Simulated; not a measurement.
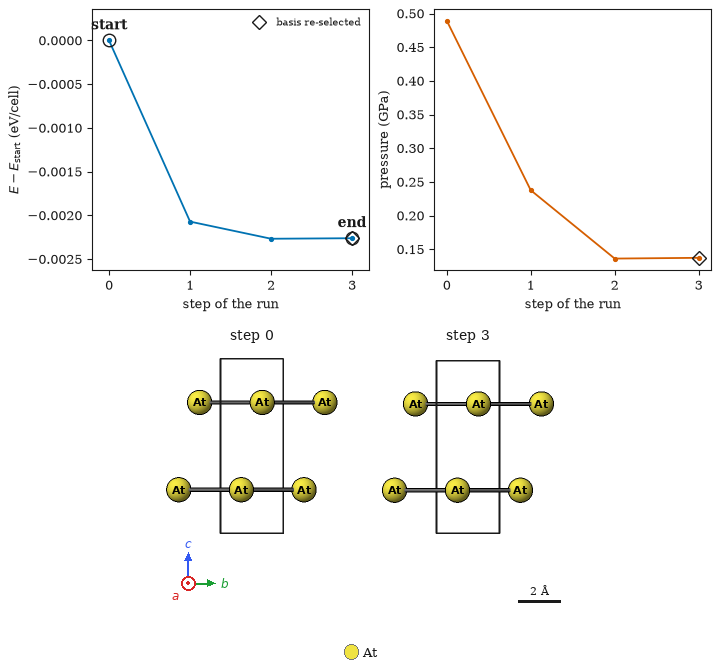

First and last geometry of a relaxation of a crystal of At (built on the hcp type), with the history of the run. A ball-and-stick model of the cell of the calculation, seen along the a axis.

Case: volume 44.598 Å^3/atom.

Level of theory: DFT r2SCAN, scalar-relativistic, plane waves, PAW.

Input file:
```yaml
crystal:
  lattice:
    - [3.4932968738, 1.0e-10, 0.0]
    - [-1.746648437, 3.0252838356, 0.0]
    - [0.0, 0.0, 8.4399890574]
  atoms:
    - { symbol: At, position: [0.3333333333, 0.6666666667, 0.75] }
    - { symbol: At, position: [0.6666666667, 0.3333333333, 0.25] }
basis:
  ecutwfc: 600
  ecutrho_ratio: 5
kpoints:
  mp_grid: { grid: [14, 14, 6] }
hamiltonian:
  xc: r2scan
scf:
  occupations: { method: gaussian, width: 0.05 }
output:
  forces: true
  stress: true
  eigenvalues: true
relax:
  f_tol: 0.01
  max_steps: 40
  cell: { stress_tol: 0.1, fix: [volume] }
```

Run as
```bash
dft run input.yaml --threads 2 --pin off --max-ram 3072MiB --backend cpu --events-out ev --progress --plain --runs-dir out
```

**What do the curves and the structures tell?**

It converged. The energy falls by 2.3 meV per cell of the calculation in 2 accepted moves (3 points after the start). All forces vanish by symmetry, so only the cell relaxes. Pressure: 0.49 GPa at the start and 0.14 GPa at the end. The SCF was repeated once at an unchanged geometry on a basis and grid sized afresh for the cell, which shifted the energy by less than 0.05 meV per cell of the calculation at most. No atom moves by more than 0.005 Å relative to the cell. The drawn cell changes at constant volume: a = b 3.493 → 3.513 Å (+0.6 %), c 8.440 → 8.347 Å (−1.1 %). Some distances before and after: At1–At1 3.493 → 3.513 Å. The space group stays P6_3/mmc (No. 194).

```
step  E − E(0), meV/atom  pressure, GPa                      note
   0                0.00           0.49                          
   1               -1.04           0.24                          
   2               -1.13           0.14                          
   3               -1.13           0.14  same geometry, new basis
```

Limits of the set-up: the cutoff lies below the recommended one.

Run time: a run of the r2SCAN fixed-volume relaxation behind this (2 atoms in its input) took 2.6 min on 2 threads of Arm Neoverse N1, with a peak memory of 0.9 GiB. The host was shared with other jobs. The program was a development build.
